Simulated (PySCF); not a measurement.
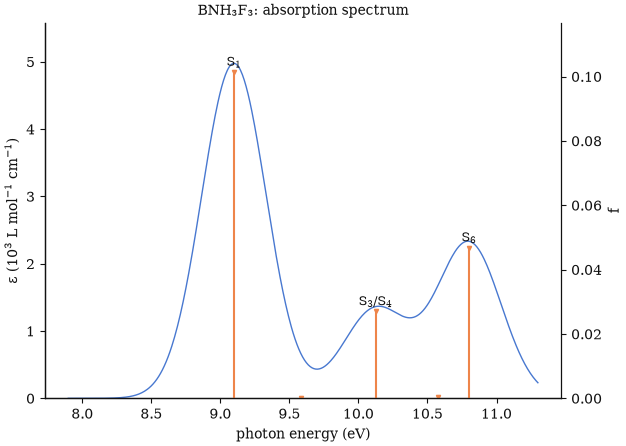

Computed absorption of BNH₃F₃ (amminetrifluoroboron), SMILES [NH3+][B-](F)(F)F. Vertical TDDFT excitations, B3LYP/def2-SVPD (IEF-PCM water), PySCF, at a PBE0-D3(BJ)/def2-SVP geometry (no frequency check). The lowest 6 singlet states are shown; each is broadened by a Gaussian of 1/e half-width 0.33 eV. Sticks give oscillator strengths (right axis). States within 0.01 eV of each other are merged, with their strengths summed. The highest state may be half of a pair whose partner wasn't computed.

Question: Does any vertical transition fall in the visible?

Answer: No singlet lies below 3.1 eV (beyond 400 nm), so at this level no vertical transition falls in the visible.

Question: Where is the maximum of the broadened curve, and how high is it?

Answer: At about 9.1 eV (136 nm), with ε near 5000 L mol⁻¹ cm⁻¹.

Question: Which of the computed transitions is the brightest, and what character does the calculation give it?

Answer: S1 at 9.10 eV (136 nm), f = 0.101, mainly HOMO → LUMO (99 %).

Caveats: states above the negative HOMO energy depend on the basis; core orbitals are frozen in the response.

Run time: the TDDFT B3LYP/def2-SVPD run behind this (8 atoms in its input) took 6.7 s on one thread (processor not recorded).
